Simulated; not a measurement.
# Work function of Mo(100): what the settings cost and change

Aim: the numerical settings behind the work function of Mo(100), with the cost of each.

Method: plane-wave DFT, PBE, built-in PAW.

## Step 1: Starting point

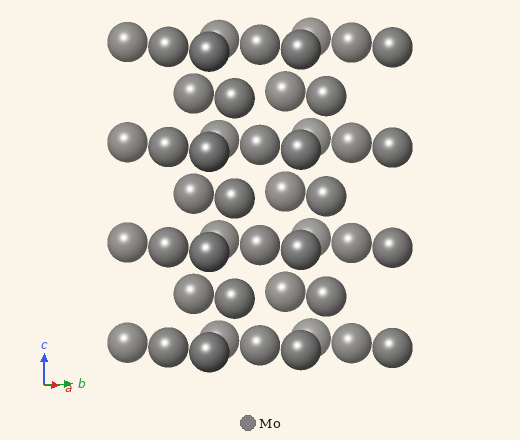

Start, viewed from the side, with the c axis up; molybdenum grey. 2×2×1 cells are drawn. Some periodic images of atoms are drawn too.

The cell holds 7 atoms: 7 Mo. Its edges and angles: a = 3.150 Å, b = 3.150 Å, c = 27.450 Å, α = 90.0°, β = 90.0°, γ = 90.0°. Vacuum lies along c.

## Step 2: Slab, setting cutoff 200 eV

A work function rests on the faint tail of the density, so the SCF threshold is tight. The cutoff is raised first; then mesh and smearing are varied at the default cutoff.

input.yaml reads:

```yaml
crystal:
  lattice:
    - [3.15, 0.0, 0.0]
    - [0.0, 3.15, 0.0]
    - [0.0, 0.0, 27.45]
  atoms:
    - { symbol: Mo, position: [0.0, 0.0, 0.3278688525] }
    - { symbol: Mo, position: [0.5, 0.5, 0.3852459016] }
    - { symbol: Mo, position: [0.0, 0.0, 0.4426229508] }
    - { symbol: Mo, position: [0.5, 0.5, 0.5] }
    - { symbol: Mo, position: [0.0, 0.0, 0.5573770492] }
    - { symbol: Mo, position: [0.5, 0.5, 0.6147540984] }
    - { symbol: Mo, position: [0.0, 0.0, 0.6721311475] }
kpoints:
  mp_grid: { grid: [13, 13, 1] }
hamiltonian:
  xc: pbe
scf:
  occupations: { method: fermi_dirac, width: 0.1 }
  convergence: { dr2_threshold: 1.0e-09 }
efield:
  axis: 3
  dipole_correction: true
  ramp_position: 0.97
  ramp_width: 0.06
basis:
  ecutwfc: "200 eV"
output:
  write_potential: true
  write_density: true
  volumetric_format: npy
  elf: true
```

Launch:

```console
> dft run input.yaml --threads 2 --pin off --max-ram 3072MiB --backend cpu --events-out ev --progress --plain --runs-dir out
```

Numbers of over 12 decimals in the logs are rounded to 6 here.

What it wrote:

```text
Warning: basis.ecutwfc = 200 eV is below the records' recommended 420 eV, and the density's cutoff is lower with it unless basis.ecutrho_ratio is high enough to keep the records' density cutoff: compare with a run at a higher cutoff
Engine: dft, x86_64-unknown-linux-gnu
Pseudopotentials: kind: paw
Pseudopotential: Mo, paw, valence charge 14, recommended cutoff 420 eV (normal), Mo.paw
Functional definition: PBE
  parameter kappa = 0.804
  parameter beta = 0.066725
  exchange = pbe_x(kappa = kappa, mu = beta*pi^2/3)
  correlation = pbe_c(beta = beta)
Crystal: 7 atoms, lattice volume = 272.373 Å³
Basis set: ecut = 200 eV, 1747 PW (Γ)
Bands: 59, of which v1, the nominal top of the filled ones, is band 49 counted from 1 (48 counted from 0)
Symmetry: 8 space group operations
k-points: 28 of 169
Non-local potential: Mo, projectors of the file, l = 0: 3, l = 1: 2, l = 2: 2, l = 3: 1
PAW form: soft (Blöchl's): semilocal exchange-correlation on the pseudo side does not see the compensation charge
PAW one-centre angular grid: Mo, 590 points (default); XC on 64 Gauss nodes
Initial density: superposition of atomic densities (neutral atoms: chi_scale 0, normalization atom), corrected by the library's trained network
Initial wavefunctions: pseudopotential atomic-orbital guess
Functional: x = pbe(κ = 0.804, μ = 0.219515), c = pbe(β = 0.066725)
SCF iter   1: F=—  HF=-34663.291842 eV  |F-HF|=—  |Δ(HF+E_count)|=         —  Δρ=4.66e-2  dr2=4.70e0  ethr=1.77e-3  p=0.000 e·Å  D=1.11e-13 V/Å  ΔV_dip=-0.00 eV  dr2_dipole=1.06e-7  V_vac-E_F(+/−)=3.65/3.65 eV  ⟨swp⟩=8.0  Hψ=7361  notcnv=0
efield: sawtooth ramp at fractional position 0.9700 (set: `efield.ramp_position`, or a place that a band, a saddle search or an elastic batch's reference lends), width 0.0600; the density the first Hamiltonian is built on has a dipole p = 0.000 e·Å; the dipole correction subtracts the counter field D = 1.11e-13 V/Å, which shifts the + side's vacuum level by -0.00 eV against the − side's; the planar-averaged density in the ramp window peaks in size at 1.4e-5 e/Å³
preconditioner: auto → LDOS  [metal: Δε(μ)=0.014 eV  Ē_g=3.866 eV  σ=0.100 eV  W_gap=0.04  n_scr=64 (ndim 8)  ℏωp=14.6 eV  f_vac=0.525  D(μ)=7.43/eV (n_scr^D=54)  β→1.0]
SCF iter   2: F=—  HF=-34662.467322 eV  |F-HF|=—  |Δ(HF+E_count)|=   8.25e-1  Δρ=2.15e-2  dr2=1.25e0  ethr=1.77e-3  p=0.000 e·Å  D=8.97e-6 V/Å  ΔV_dip=-0.00 eV  dr2_dipole=2.32e-7  V_vac-E_F(+/−)=4.12/4.12 eV  ⟨swp⟩=3.1  Hψ=3654  notcnv=0
SCF iter   3: F=—  HF=-34661.984213 eV  |F-HF|=—  |Δ(HF+E_count)|=   4.83e-1  Δρ=2.35e-3  dr2=2.14e-2  ethr=1.28e-3  p=0.000 e·Å  D=5.36e-6 V/Å  ΔV_dip=-0.00 eV  dr2_dipole=4.94e-11  V_vac-E_F(+/−)=4.05/4.05 eV  ⟨swp⟩=2.5  Hψ=3169  notcnv=0
SCF iter   4: F=—  HF=-34661.981500 eV  |F-HF|=—  |Δ(HF+E_count)|=   2.71e-3  Δρ=1.20e-3  dr2=8.89e-3  ethr=2.18e-5  p=0.000 e·Å  D=9.78e-6 V/Å  ΔV_dip=-0.00 eV  dr2_dipole=3.27e-9  V_vac-E_F(+/−)=4.06/4.07 eV  ⟨swp⟩=3.6  Hψ=3907  notcnv=0
SCF iter   5: F=—  HF=-34661.980352 eV  |F-HF|=—  |Δ(HF+E_count)|=   1.15e-3  Δρ=1.67e-4  dr2=1.32e-4  ethr=9.08e-6  p=0.000 e·Å  D=6.68e-6 V/Å  ΔV_dip=-0.00 eV  dr2_dipole=1.88e-9  V_vac-E_F(+/−)=4.08/4.08 eV  ⟨swp⟩=2.0  Hψ=2176  notcnv=0
SCF iter   6: F=—  HF=-34661.980327 eV  |F-HF|=—  |Δ(HF+E_count)|=   2.44e-5  Δρ=7.34e-5  dr2=4.04e-5  ethr=1.34e-7  p=0.000 e·Å  D=1.76e-6 V/Å  ΔV_dip=-0.00 eV  dr2_dipole=5.42e-9  V_vac-E_F(+/−)=4.09/4.09 eV  ⟨swp⟩=3.5  Hψ=3744  notcnv=0
SCF iter   7: F=—  HF=-34661.980326 eV  |F-HF|=—  |Δ(HF+E_count)|=   1.47e-6  Δρ=4.22e-5  dr2=1.85e-5  ethr=4.12e-8  p=0.000 e·Å  D=5.56e-8 V/Å  ΔV_dip=-0.00 eV  dr2_dipole=1.99e-11  V_vac-E_F(+/−)=4.10/4.10 eV  ⟨swp⟩=2.5  Hψ=2815  notcnv=0
SCF iter   8: F=—  HF=-34661.980327 eV  |F-HF|=—  |Δ(HF+E_count)|=   9.27e-7  Δρ=1.59e-5  dr2=1.33e-6  ethr=1.89e-8  p=-0.000 e·Å  D=-2.32e-7 V/Å  ΔV_dip=0.00 eV  dr2_dipole=1.31e-10  V_vac-E_F(+/−)=4.10/4.10 eV  ⟨swp⟩=2.0  Hψ=2130  notcnv=0
SCF iter   9: F=—  HF=-34661.980326 eV  |F-HF|=—  |Δ(HF+E_count)|=   8.90e-7  Δρ=6.55e-6  dr2=2.99e-7  ethr=1.35e-9  p=0.000 e·Å  D=5.72e-8 V/Å  ΔV_dip=-0.00 eV  dr2_dipole=3.41e-11  V_vac-E_F(+/−)=4.10/4.11 eV  ⟨swp⟩=3.1  Hψ=3238  notcnv=0
SCF iter  10: F=—  HF=-34661.980326 eV  |F-HF|=—  |Δ(HF+E_count)|=   8.41e-8  Δρ=2.05e-6  dr2=1.87e-8  ethr=3.05e-10  p=0.000 e·Å  D=4.41e-8 V/Å  ΔV_dip=-0.00 eV  dr2_dipole=1.42e-11  V_vac-E_F(+/−)=4.10/4.11 eV  ⟨swp⟩=2.8  Hψ=3162  notcnv=0
SCF iter  11: F=—  HF=-34661.980326 eV  |F-HF|=—  |Δ(HF+E_count)|=   2.14e-8  Δρ=6.88e-7  dr2=2.19e-9  ethr=1.91e-11  p=0.000 e·Å  D=2.68e-8 V/Å  ΔV_dip=-0.00 eV  dr2_dipole=1.42e-12  V_vac-E_F(+/−)=4.10/4.11 eV  ⟨swp⟩=2.9  Hψ=3389  notcnv=0
SCF iter  12: F=-34661.980326 eV  HF=-34661.980326 eV  |F-HF|=1.75e-10  |Δ(HF+E_count)|=   2.50e-9  Δρ=1.78e-7  dr2=3.04e-10  ethr=1.02e-12  p=0.000 e·Å  D=1.51e-8 V/Å  ΔV_dip=-0.00 eV  dr2_dipole=2.40e-16  V_vac-E_F(+/−)=4.10/4.11 eV  ⟨swp⟩=5.3  Hψ=4559  notcnv=0
WARN: efield: at this solve's end the planar-averaged density reaches 3.53e-5 e/Å³ inside the ramp window [0.9336, 0.0664] (bound 1e-5 e/Å³), and 2.37e-5 e/Å³ on another of its planes; by the running means of the window's planes the mean density over a ramp is at most 3.52e-5 e/Å³, which is held to the bound (the quickstart, § The vacuum guard, A window that rings); the window's nearer edge stands 7.18 Å from this so [...]
SCF 1 converged in 12 iterations: F = -34661.980326 eV  dr2 = 3.04e-10
  greatest PAW one-centre occupation: 1.029 electrons in one spin orbital (limit 2), on the Mo atom at site 0 (counted from 0), in its partial waves of l = 1
WARN: The output density's exchange-correlation potential varies sharply where the density is thin. Do not read a vacuum level from v_tot or v_xc, or from such a field of the output density. On a cell that repeats whose density bears no net charge and no dipole along the vacuum's axis use v_es (v_loc + v_h of the components); under efield.dipole_correction with no amplitude use v_es + v_field, which holds any externa [...]
SCF converged after 12 iterations
Free energy (F): -34661.980326 eV
Harris-Foulkes:  -34661.980326 eV  (|F-HF|=1.75e-10)
Internal energy: -34661.733932 eV  (E = F + TS)
E sigma→0 (E₀):  -34661.857129 eV
Entropy (-TS):   -0.246394 eV (-35.199 meV/atom)
Fermi energy:    6.148430 eV
Dipole field:    D = -0.000000 V/Å  (p = -0.000000 e·Å, saw-weighted, corrected)
Work function:   Φ+ = 4.1042 eV (in doubt: plateau slope 1.0e-2 eV/Å)   Φ− = 4.1057 eV
Levels:          The Fermi level and band energies are counted from a zero that moves with the ramp; work functions are not
Vacuum region:   at the solve's end the planar-averaged density reaches 3.53e-5 e/Å³ inside the ramp window [0.9336, 0.0664] (bound 1e-5 e/Å³), and 2.37e-5 e/Å³ on another of its planes; by the running means of the window's planes the mean density over a ramp is at most 3.52e-5 e/Å³, which is held to the bound (the quickstart, § The vacuum guard, A window that rings)
--- Per-component energies (eV) ---
  E_band       = -1871.995637
  E_kinetic    = 3088.254774
  E_local      = -149546.147015  (includes V_loc(G=0)·N_el)
  E_nonlocal   = 950.820929
  E_hartree    = 73108.047491
  E_xc         = -1280.627119
  E_vxc        = -1598.387848  (∫ρ·V_xc dr)
  E_paw        = -22384.911208  (= ΣΔE_a)
  E_vpaw       = -982.629700  (= ΣTr[D̂ρ^β])
  E_aug_tail   = 0.002037  (compensation charges beyond the density's cutoff)
  E_efield     = 0.000000  (sawtooth field / dipole correction)
  E_vefield    = 0.000000  (∫n·V_field dr)
  E_ewald      = 61402.826179
  E_smearing   = -0.246394  (= −TS)
  E_closure    = -0.000000  (closes the sum)
  Σ components = -34661.980326   (vs F -34661.980326, Δ=0.00e0)
--- Band table (eV; the first three rows and the last of 28) ---
  k-point 0: bands = [... 45 lower, 5.4434, 5.4434, 5.9026, 6.0177, 6.0177, 6.0962, 6.1231, 6.5007, ... 6 higher]
  k-point 1: bands = [... 45 lower, 5.4848, 5.5419, 5.8019, 5.8045, 5.9630, 6.0879, 6.4283, 6.5731, ... 6 higher]
  k-point 2: bands = [... 45 lower, 5.4691, 5.5481, 5.7332, 5.8711, 6.1741, 6.2609, 6.5984, 6.7930, ... 6 higher]
  k-point 27: bands = [... 45 lower, 6.2059, 6.2302, 7.6244, 7.6413, 7.9130, 7.9556, 8.0303, 8.1308, ... 6 higher]
```

Run time: 18 s. Hardware: 2 threads of Intel Xeon 6975P-C (Granite Rapids), shared host; peak memory 0.46 GiB; 32 s of CPU time.

Reading the cycles: dr2 is the Hartree energy of the density residual (eV), the measure of convergence; HF is the Harris–Foulkes estimate of the energy, which meets the free energy F at convergence.

Numbers from this step:

```yaml
energy_at_zero_smearing: -34661.8571 eV
work_function_upper_face: 4.104 eV
```

Running mean over 1.575 Å of the planar mean; the ramp of the sawtooth is left out. The electron's electrostatic potential energy less the Fermi level by z:

| z (Å) | electron's electrostatic potential energy less the Fermi level (eV) |
| --- | --- |
| 4 | 4.06 |
| 5 | 4.03 |
| 6 | 3.92 |
| 7 | 3.23 |
| 8 | -2.55 |
| 9 | -11.6 |
| 10 | -12.6 |
| 11 | -12.9 |
| 12 | -12.9 |
| 13 | -12.9 |
| 14 | -12.8 |
| 15 | -12.9 |
| 16 | -12.9 |
| 17 | -12.7 |
| 18 | -12.4 |
| 19 | -7.69 |
| 20 | 1.93 |
| 21 | 3.77 |
| 22 | 4.00 |
| 23 | 4.05 |
| 24 | 4.08 |

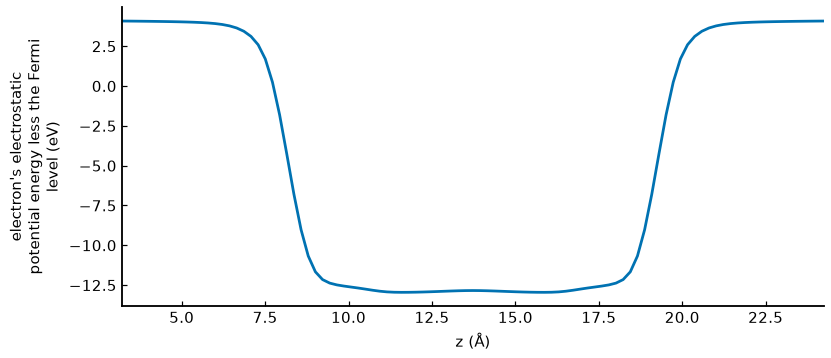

Electron's electrostatic potential energy less the Fermi level, plotted against z.

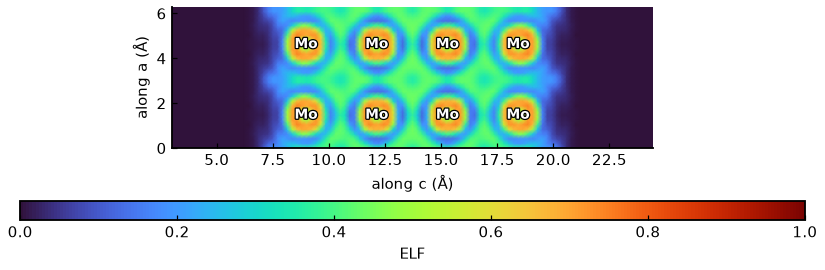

ELF in the ca plane at fractional y = 0.000, with atoms of Mo within 0.2 Å of it. It is the smooth field of the valence electrons, not physical close to the nuclei. The map starts off the cell's origin, so that atoms lie inside it. The far vacuum is left out of the map.

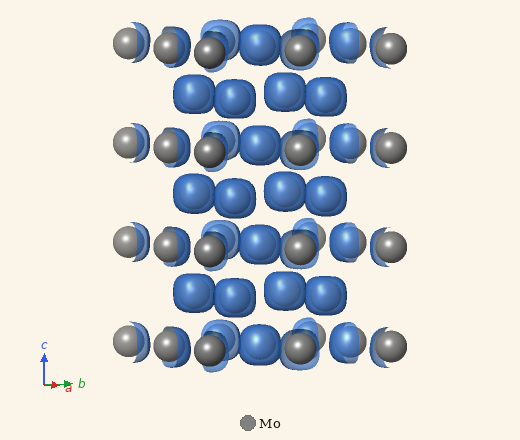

Surface of ELF = 0.67. 2×2×1 cells are drawn.

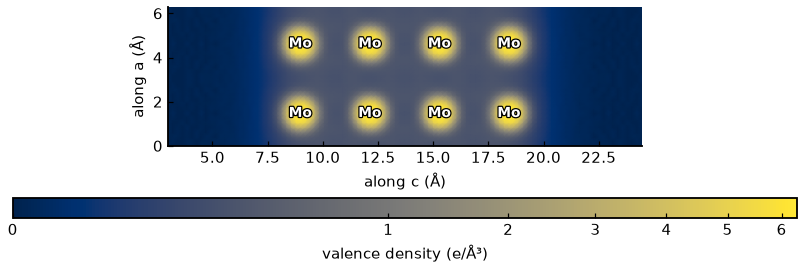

Valence density in the ca plane at fractional y = 0.000, with atoms of Mo within 0.2 Å of it. It is the smooth field of the valence electrons, not physical close to the nuclei. The map starts off the cell's origin, so that atoms lie inside it. The colour scale is stretched toward low values. The far vacuum is left out of the map.

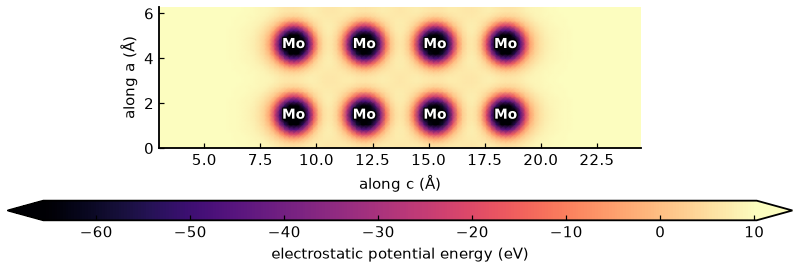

Electrostatic potential energy in the ca plane at fractional y = 0.000, with atoms of Mo within 0.2 Å of it. With pseudopotentials it is smooth inside the atoms' cores, unlike the true potential. The map starts off the cell's origin, so that atoms lie inside it. The far vacuum is left out of the map.

The work function is 4.104 eV. The program marks this work function as in doubt.

## Step 3: Run

Changes to input.yaml since step 2:

```diff
@@ -26,3 +26,3 @@
 basis:
-  ecutwfc: "200 eV"
+  ecutwfc: "300 eV"
 output:
@@ -31,2 +31 @@
   volumetric_format: npy
-  elf: true
```

What it wrote:

```text
[...]
Crystal: 7 atoms, lattice volume = 272.373 Å³
Basis set: ecut = 300 eV, 3201 PW (Γ)
Bands: 59, of which v1, the nominal top of the filled ones, is band 49 counted from 1 (48 counted from 0)
Symmetry: 8 space group operations
k-points: 28 of 169
[...]
k-point 0: bands = [... 45 lower, 5.3966, 5.3966, 5.5920, 6.0208, 6.0208, 6.0944, 6.0999, 6.4453, ... 6 higher]
  k-point 1: bands = [... 45 lower, 5.5003, 5.5020, 5.7712, 5.8332, 5.8735, 6.0910, 6.4495, 6.6033, ... 6 higher]
  k-point 2: bands = [... 45 lower, 5.4513, 5.5149, 5.7101, 5.8015, 6.1658, 6.2760, 6.6341, 6.8266, ... 6 higher]
  k-point 27: bands = [... 45 lower, 6.1886, 6.2053, 7.6596, 7.6735, 7.9596, 7.9718, 8.0292, 8.0407, ... 6 higher]
[key lines of the parts left out:]
SCF converged after 11 iterations
Free energy (F): -34687.597178 eV
Fermi energy:    6.157451 eV
Dipole field:    D = 0.000000 V/Å  (p = 0.000000 e·Å, saw-weighted, corrected)
Work function:   Φ+ = 3.9550 eV   Φ− = 3.9550 eV
```

The job ended after 25 s (2 threads; peak memory 0.59 GiB).

The work function is 3.955 eV, -0.149 eV from the run “cutoff 200 eV”, at 1.4 times its CPU time.

## Step 4: Slab

Changes to input.yaml since step 3:

```diff
@@ -26,3 +26,3 @@
 basis:
-  ecutwfc: "300 eV"
+  ecutwfc: "420 eV"
 output:
```

What it wrote:

```text
[...]
Crystal: 7 atoms, lattice volume = 272.373 Å³
Basis set: ecut = 420 eV, 5379 PW (Γ)
Bands: 59, of which v1, the nominal top of the filled ones, is band 49 counted from 1 (48 counted from 0)
Symmetry: 8 space group operations
k-points: 28 of 169
[...]
k-point 0: bands = [... 45 lower, 5.3965, 5.3965, 5.5888, 6.0226, 6.0226, 6.0931, 6.0984, 6.4415, ... 6 higher]
  k-point 1: bands = [... 45 lower, 5.5019, 5.5029, 5.7726, 5.8345, 5.8745, 6.0913, 6.4494, 6.6068, ... 6 higher]
  k-point 2: bands = [... 45 lower, 5.4522, 5.5154, 5.7122, 5.8030, 6.1670, 6.2773, 6.6349, 6.8287, ... 6 higher]
  k-point 27: bands = [... 45 lower, 6.1845, 6.2024, 7.6623, 7.6752, 7.9567, 7.9760, 8.0322, 8.0377, ... 6 higher]
[key lines of the parts left out:]
SCF converged after 11 iterations
Free energy (F): -34687.962851 eV
Fermi energy:    6.157770 eV
Dipole field:    D = -0.000001 V/Å  (p = -0.000001 e·Å, saw-weighted, corrected)
Work function:   Φ+ = 3.9524 eV   Φ− = 3.9524 eV
```

Wall time 38 s (2 threads); peak memory 0.81 GiB.

The work function is 3.952 eV, -0.152 eV from the run “cutoff 200 eV”, at 2.2 times its CPU time.

## Step 5: Run

Changes to input.yaml since step 4:

```diff
@@ -26,3 +26,3 @@
 basis:
-  ecutwfc: "420 eV"
+  ecutwfc: "600 eV"
 output:
```

What it wrote:

```text
[...]
Crystal: 7 atoms, lattice volume = 272.373 Å³
Basis set: ecut = 600 eV, 9061 PW (Γ)
Bands: 59, of which v1, the nominal top of the filled ones, is band 49 counted from 1 (48 counted from 0)
Symmetry: 8 space group operations
k-points: 28 of 169
[...]
k-point 0: bands = [... 45 lower, 5.3966, 5.3966, 5.5890, 6.0226, 6.0226, 6.0931, 6.0984, 6.4416, ... 6 higher]
  k-point 1: bands = [... 45 lower, 5.5020, 5.5029, 5.7726, 5.8345, 5.8747, 6.0913, 6.4495, 6.6070, ... 6 higher]
  k-point 2: bands = [... 45 lower, 5.4522, 5.5154, 5.7123, 5.8031, 6.1672, 6.2773, 6.6350, 6.8289, ... 6 higher]
  k-point 27: bands = [... 45 lower, 6.1843, 6.2022, 7.6624, 7.6754, 7.9567, 7.9763, 8.0325, 8.0378, ... 6 higher]
[key lines of the parts left out:]
SCF converged after 11 iterations
Free energy (F): -34687.970320 eV
Fermi energy:    6.157799 eV
Dipole field:    D = 0.000000 V/Å  (p = 0.000000 e·Å, saw-weighted, corrected)
Work function:   Φ+ = 3.9522 eV   Φ− = 3.9522 eV
```

Run time: 60 s. Hardware: 2 threads; peak memory 1.2 GiB; 1.9 min of CPU time.

The work function is 3.952 eV, -0.000 eV from the run “cutoff 420 eV”, at 1.6 times its CPU time.

## Step 6: Slab

Changes to input.yaml since step 5:

```diff
@@ -14,3 +14,3 @@
 kpoints:
-  mp_grid: { grid: [13, 13, 1] }
+  mp_grid: { grid: [2, 2, 1] }
 hamiltonian:
@@ -25,4 +25,2 @@
   ramp_width: 0.06
-basis:
-  ecutwfc: "600 eV"
 output:
```

What it wrote:

```text
[...]
Crystal: 7 atoms, lattice volume = 272.373 Å³
Basis set: ecut = 420 eV, 5379 PW (Γ)
Bands: 59, of which v1, the nominal top of the filled ones, is band 49 counted from 1 (48 counted from 0)
Symmetry: 8 space group operations
k-points: 3 of 4
[...]
Work function:   Φ+ = 4.5116 eV   Φ− = 4.5116 eV
[...]
--- Band table (eV) ---
  k-point 0: bands = [... 45 lower, 5.0495, 5.0495, 5.2606, 5.7396, 5.7396, 5.9780, 5.9842, 6.0628, ... 6 higher]
  k-point 1: bands = [... 45 lower, 5.1722, 5.4133, 5.5889, 5.7326, 5.9728, 6.2543, 6.4917, 6.9061, ... 6 higher]
  k-point 2: bands = [... 45 lower, 5.9963, 5.9963, 7.4647, 7.4735, 7.7789, 7.8951, 8.0069, 8.0069, ... 6 higher]
[key lines of the parts left out:]
SCF converged after 13 iterations
Free energy (F): -34686.166816 eV
Fermi energy:    5.970761 eV
Dipole field:    D = -0.000001 V/Å  (p = -0.000001 e·Å, saw-weighted, corrected)
```

Wall time 3.6 s (2 threads); peak memory 0.54 GiB.

The work function is 4.512 eV, +0.559 eV from the run “cutoff 420 eV”, at 0.079 times its CPU time.

## Step 7: Slab

Changes to input.yaml since step 6:

```diff
@@ -14,3 +14,3 @@
 kpoints:
-  mp_grid: { grid: [2, 2, 1] }
+  mp_grid: { grid: [4, 4, 1] }
 hamiltonian:
```

What it wrote:

```text
[...]
Crystal: 7 atoms, lattice volume = 272.373 Å³
Basis set: ecut = 420 eV, 5379 PW (Γ)
Bands: 59, of which v1, the nominal top of the filled ones, is band 49 counted from 1 (48 counted from 0)
Symmetry: 8 space group operations
k-points: 6 of 16
[...]
k-point 0: bands = [... 45 lower, 5.3975, 5.3975, 5.5899, 6.0489, 6.0489, 6.1300, 6.1357, 6.4503, ... 6 higher]
  k-point 1: bands = [... 45 lower, 5.3228, 5.4040, 5.4902, 5.6297, 6.6468, 6.6740, 6.7293, 6.7802, ... 6 higher]
  k-point 2: bands = [... 45 lower, 5.4746, 5.7540, 5.9750, 6.0291, 6.3062, 6.7223, 6.7876, 7.2168, ... 6 higher]
  k-point 5: bands = [... 45 lower, 6.3321, 6.3321, 7.7441, 7.7560, 8.0165, 8.0583, 8.3637, 8.3931, ... 6 higher]
[key lines of the parts left out:]
SCF converged after 12 iterations
Free energy (F): -34688.232777 eV
Fermi energy:    6.146896 eV
Dipole field:    D = 0.000001 V/Å  (p = 0.000002 e·Å, saw-weighted, corrected)
Work function:   Φ+ = 3.9537 eV   Φ− = 3.9538 eV
```

It took 7.3 s on 2 threads; peak memory 0.54 GiB.

The work function is 3.954 eV, +0.001 eV from the run “cutoff 420 eV”, at 0.18 times its CPU time.

(Continued in part 2 of 2.)

[Logs are printed without paths, hosts, clocks, repeated set-up lines and the standing remarks that a program may print on its own settings, such as how far it seeks lower states.]

[Hosts, paths, dates, database ids (printed as entryN), source tags and the programs' standing remarks are cut or masked in the printed files.]

[Maps of the electrostatic potential energy from the program leave out the sawtooth potential of an applied field or a dipole correction, so their vacuum need not be flat; planar profiles and work functions include it.]
